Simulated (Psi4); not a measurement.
**UMP2/def2-SV(P) (density fitting, core potential, density fitting for correlation, sweep point 1) run of SnH2OF (SMILES [OH][SnH][F])**

Aim: the energy change on altering one bond length of SnH2OF at UMP2/def2-SV(P) (density fitting, core potential, density fitting for correlation, sweep point 1), from 2 runs. 

The results are computed with Psi4 1.11.

### Step 1. The structure to begin with

SnH2OF has 5 atoms, charge 0, and is taken as a doublet. As SMILES, `[OH][SnH][F]`. Geometry: relaxed at PBE0-D4/def2-TZVP. This is one conformer, not always the lowest.

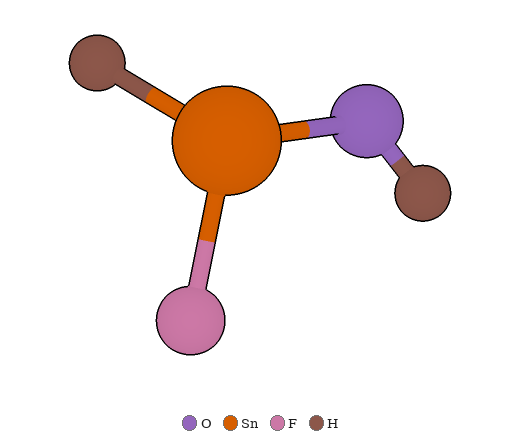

The structure, seen from a chosen angle (oxygen purple, tin orange, fluorine pink, hydrogen brown).

### Step 2. A single-point energy at UMP2/def2-SV(P) (density fitting, core potential, density fitting for correlation, sweep point 1)

The input, calc.dat:

```
memory 1600 mb

molecule {
  0 2
  O     -0.684100    -1.180600     0.020800
  Sn     0.295400     0.403600     0.636100
  F     -0.050500     1.682400    -0.773100
  H     -1.495200    -0.969000    -0.450900
  H      1.984200    -0.010100     0.525500
  symmetry c1
}

set {
  reference uhf
  puream true
  scf_type df
  num_frozen_docc 6
  maxiter 150
}

E, wfn = energy('mp2/def2-SV(P)', return_wfn=True)
print_variables()
```

The run is started by

```console
psi4 -i calc.dat -o calc.out -n 1
```

calc.out:

```text
[...]
    !!!  WARNING: ECP capability is in beta. Please check occupations closely.  !!!
[...]
  Running in c1 symmetry.
[...]
  Nuclear repulsion =  134.684409566784183
[...]
  Multiplicity = 2
[...]
  Nalpha       = 21
  Nbeta        = 20
[...]
    Number of basis functions: 58
[...]
   @DF-UHF iter   1:  -388.49693384425308   -2.29583e+00   1.07236e-02 DIIS/ADIIS
[...]
   @DF-UHF iter  16:  -388.66091966876024   -1.98952e-12   5.42960e-09 DIIS
[...]
   @S^2 Observed:                7.637713002E-01
[...]
    Orbital Energies [Eh]
    ---------------------
    Alpha Occupied:
       1A    -26.223097     2A    -20.546290     3A     -5.910279
       4A     -4.101770     5A     -4.098350     6A     -4.096235
       7A     -1.495774     8A     -1.387767     9A     -1.366677
      10A     -1.363810    11A     -1.362781    12A     -1.353097
      13A     -1.268805    14A     -0.714326    15A     -0.639586
      16A     -0.600362    17A     -0.596687    18A     -0.549544
      19A     -0.525422    20A     -0.500085    21A     -0.365137
    Alpha Virtual:
      22A      0.093600    23A      0.106760    24A      0.162177
      25A      0.225526    26A      0.284238    27A      0.325159
[...]
  @DF-UHF Final Energy:  -388.66091966876024
   => Energetics <=
    Nuclear Repulsion Energy =            134.6844095667841827
    One-Electron Energy =                -889.1487353792149406
    Two-Electron Energy =                 365.8034061436704860
    Total Energy =                       -388.6609196687602434
  UHF NO Occupations:
  HONO-2 :   19  A 1.9985921
  HONO-1 :   20  A 1.9949940
[...]
 Multipole Moments:
 ------------------------------------------------------------------------------------
     Multipole            Electronic (a.u.)      Nuclear  (a.u.)        Total (a.u.)
 ------------------------------------------------------------------------------------
 L = 1.  Multiply by 2.5417464519 to convert [e a0] to [Debye]
 Dipole X            :          9.8124554           -9.8516725           -0.0392171
 Dipole Y            :          4.2488235           -4.1715894            0.0772341
 Dipole Z            :         17.8354079          -16.8569933            0.9784146
 Magnitude           :                                                    0.9822414
[...]
```

Run time: 2.1 s. Hardware: 1 thread of Intel Xeon Platinum 8559C (Emerald Rapids), shared host; peak memory 0.2 GiB.

### Step 3. The distorted shape at the same level

The input, calc.in:

```
memory 1600 MB

molecule {
  0 2
  O     -0.035248    -1.349873     0.398144
  Sn     0.944252     0.234327     1.013444
  F      0.598352     1.513127    -0.395756
  H     -1.495200    -0.969000    -0.450900
  H      2.633052    -0.179373     0.902844
  units angstrom
  symmetry c1
}

set globals {
  reference uhf
  puream true
  scf_type df
  num_frozen_docc 6
  maxiter 150
}

energy_value, wavefunction = energy('mp2/def2-SV(P)', return_wfn=True)
```

The run is started by

```console
psi4 -i calc.in -o calc.out -n 1
```

calc.out:

```text
[...]
    !!!  WARNING: ECP capability is in beta. Please check occupations closely.  !!!
[...]
  Running in c1 symmetry.
[...]
  Nuclear repulsion =  131.724636229412340
[...]
  Multiplicity = 2
[...]
  Nalpha       = 21
  Nbeta        = 20
[...]
    Number of basis functions: 58
[...]
   @DF-UHF iter   1:  -388.22114845489807   -2.40635e+00   1.23314e-02 ADIIS/DIIS
[...]
   @DF-UHF iter  33:  -388.49323066963058   -3.63798e-12   8.94092e-09 DIIS
[...]
   @S^2 Observed:                7.752272704E-01
[...]
    Orbital Energies [Eh]
    ---------------------
    Alpha Occupied:
       1A    -26.219221     2A    -20.590316     3A     -5.907480
       4A     -4.098993     5A     -4.095639     6A     -4.093270
       7A     -1.491846     8A     -1.379592     9A     -1.363739
      10A     -1.361241    11A     -1.359485    12A     -1.349343
      13A     -1.198977    14A     -0.687712    15A     -0.598943
      16A     -0.592776    17A     -0.565850    18A     -0.524322
      19A     -0.496756    20A     -0.455608    21A     -0.362858
    Alpha Virtual:
      22A      0.004879    23A      0.106692    24A      0.123770
      25A      0.171038    26A      0.274210    27A      0.326858
[...]
  @DF-UHF Final Energy:  -388.49323066963058
   => Energetics <=
    Nuclear Repulsion Energy =            131.7246362294123401
    One-Electron Energy =                -883.4275969424604682
    Two-Electron Energy =                 363.2097300434175509
    Total Energy =                       -388.4932306696305773
  UHF NO Occupations:
  HONO-2 :   19  A 1.9951591
  HONO-1 :   20  A 1.9932130
[...]
 Multipole Moments:
 ------------------------------------------------------------------------------------
     Multipole            Electronic (a.u.)      Nuclear  (a.u.)        Total (a.u.)
 ------------------------------------------------------------------------------------
 L = 1.  Multiply by 2.5417464519 to convert [e a0] to [Debye]
 Dipole X            :         10.6100160          -10.7549314           -0.1449154
 Dipole Y            :          4.0275505           -3.9359465            0.0916040
 Dipole Z            :         18.2931868          -17.3822892            0.9108975
 Magnitude           :                                                    0.9268905
[...]
```

Wall time 2.1 s (1 thread of Intel Xeon Platinum 8559C (Emerald Rapids), shared host); peak memory 0.2 GiB.

### Step 4. What came out

At UMP2/def2-SV(P) (density fitting, core potential, density fitting for correlation, sweep point 1), 6 core orbitals frozen:

```
                                                                   quantity          value
                                                  first shape: total energy  -389.12058 Eh
    first shape: HOMO energy (Hartree–Fock orbitals) (highest over α and β)       -9.94 eV
     first shape: LUMO energy (Hartree–Fock orbitals) (lowest over α and β)       -0.29 eV
                   first shape: correlation energy (6 core orbitals frozen)     -459.7 mEh
                             first shape: ⟨S²⟩ of the reference determinant          0.764
                                              distorted shape: total energy  -388.98879 Eh
distorted shape: HOMO energy (Hartree–Fock orbitals) (highest over α and β)       -9.87 eV
 distorted shape: LUMO energy (Hartree–Fock orbitals) (lowest over α and β)       -0.25 eV
               distorted shape: correlation energy (6 core orbitals frozen)     -495.6 mEh
                         distorted shape: ⟨S²⟩ of the reference determinant          0.775
          energy change with the O1–H4 bond stretched from 0.962 to 1.731 Å       3.586 eV
```

What this shows: With the O1–H4 bond stretched from 0.962 to 1.731 Å the energy rises by 3.59 eV (346 kJ/mol). The first shape isn't relaxed at this level, so the change isn't measured from a minimum.
